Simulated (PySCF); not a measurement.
**O₂Se (SMILES O=[Se]=O): density, localisation and related maps**

```yaml
atoms:
  - { symbol: O, position_ang: [-1.3374, -0.2636, 0.1851] }
  - { symbol: Se, position_ang: [-0.0058, 0.3937, -0.4290] }
  - { symbol: O, position_ang: [1.3668, -0.1342, 0.2189] }
```

Geometry: PBE0-D3(BJ)/ma-def2-SVP.

All numbers below come from PySCF, DFT single point, gas phase, functional wB97X.

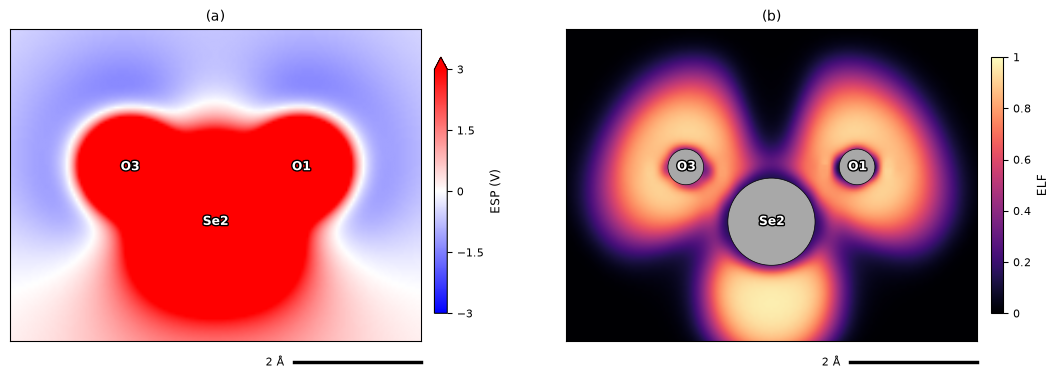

Figure 1. (a) electrostatic potential; (b) electron localisation function on the molecular plane. Grey discs cover the atomic cores in the ELF map.

Q: Read the bonding off the picture.

A: The section cuts through O and Se sites.
Se–O (1.61 Å): the ELF peaks at about 0.80 in the valence shell of O, 0.6 Å from its nucleus, and is about 0.50 at the midpoint.
The ELF also peaks beside Se2, O3 and O1, away from the bonds: lone-pair regions.
In this plane, outside the dense part of the molecule, the potential is most negative (−1.4 V) near O1 and O3.

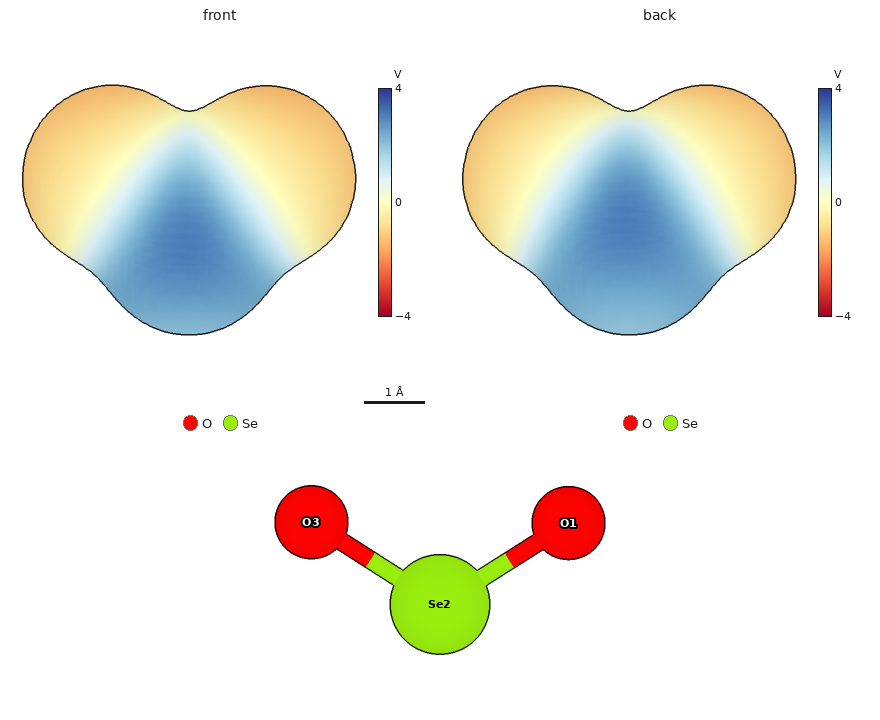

Figure 2. The molecular electrostatic potential painted on the density surface at 0.004 e/bohr³, seen from the front and from behind; the colour scale runs from red (negative) to blue (positive). The bare structure is drawn below in the same view.

Q: Which sites attract a positive test charge, and which a negative one?

A: A positive charge is drawn to the negative regions and a negative charge to the positive ones. The most negative region (about −1.3 V) lies over O1 and O3, the most positive (about +3.1 V) over Se2.

Q: How polar is the molecule by this calculation?

A: Its dipole moment is 2.91 D.

Time and hardware: the PySCF run behind this (3 atoms in its input) took 3.4 s of wall time on one thread of Arm Neoverse V1, with a peak memory of 0.44 GiB. The host was shared with other jobs.
